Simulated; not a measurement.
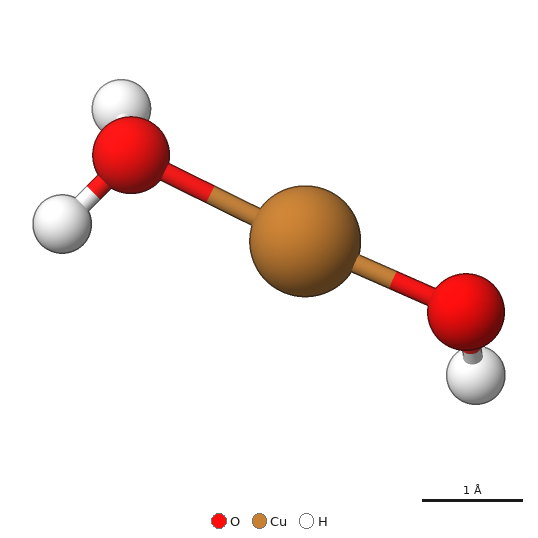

Every bond is drawn as one stick, whatever its order.

Charge 0, singlet. The geometry was computed by an optimisation with PBE-D4/def2-SVP. No frequency run is at hand to confirm it as a minimum.

> What is the molecular formula?

CuH₃O₂, 6 atoms: 1 copper, 3 hydrogen and 2 oxygen.

> Give a SMILES string for it.

[OH][Cu-][OH2+]

The calculation behind this (6 atoms in its input) took 19 s on 2 threads of AMD EPYC 7R13. The host was shared with other jobs. The program was a development build.
